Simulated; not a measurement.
## Ligand exchange: C2H4Br2 + GeH(CH3)3 → C3H7Br + GeH(CH3)2Br

Species: C2H4Br2 (1,1-dibromoethane) `CC(Br)Br`, singlet; GeH(CH3)3, singlet; C3H7Br (2-bromopropane) `CC(C)Br`, singlet; GeH(CH3)2Br, singlet. The partners trade Br for CH3: C–Br and Ge–CH3 bonds give way to C–CH3 and Ge–Br.

Shapes, held fixed at every level: PBE0-D4/def2-TZVP. Programs: an electronic-structure code. Electronic energies: no zero-point or thermal term.

```
             level                    kind  ΔE (kJ/mol)  less CCSD(T)/def2-TZVPP
     HF/def2-TZVPP            Hartree–Fock       -165.9                    -29.6
 PBE-D4/def2-TZVPP                     GGA       -133.4                     +2.9
PBE0-D4/def2-TZVPP           global hybrid       -142.4                     -6.1
wB97M-V/def2-TZVPP  range-separated hybrid       -142.2                     -5.9
wB97X-V/def2-TZVPP  range-separated hybrid       -142.9                     -6.6
 B2PLYP/def2-TZVPP           double hybrid       -140.4                     -4.1
CCSD(T)/def2-TZVPP   coupled cluster or CI       -136.3                      0.0
```

The highest level, CCSD(T)/def2-TZVPP, gives ΔE = -136.3 kJ/mol; the levels span -165.9 to -133.4. The column of differences is taken from that level and isn't an error. No measured value is set beside it here. Relativity is left out for Br, Ge. Outer-core shells of Br, Ge are correlated in most correlated rows, in sets that cover them unevenly.

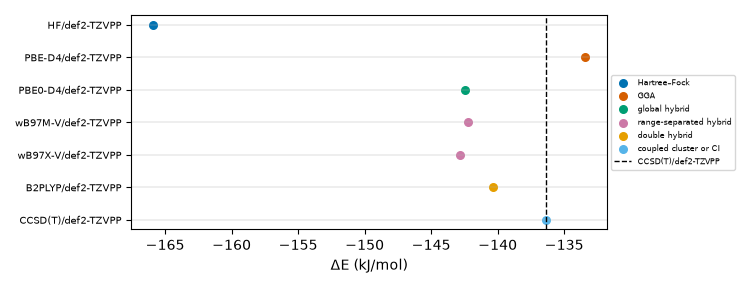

The values of the table, level by level.

Cost: 27 timed runs behind this (inputs of 8 to 14 atoms) needed 2 s to 3.1 min of wall time each (median 8 s), on 2 to 4 threads of various AMD EPYC, Arm Neoverse and Intel Xeon processors, plus one NVIDIA H100 GPU for one of the runs. The hosts and some GPUs were shared with other jobs. The program was a development build.
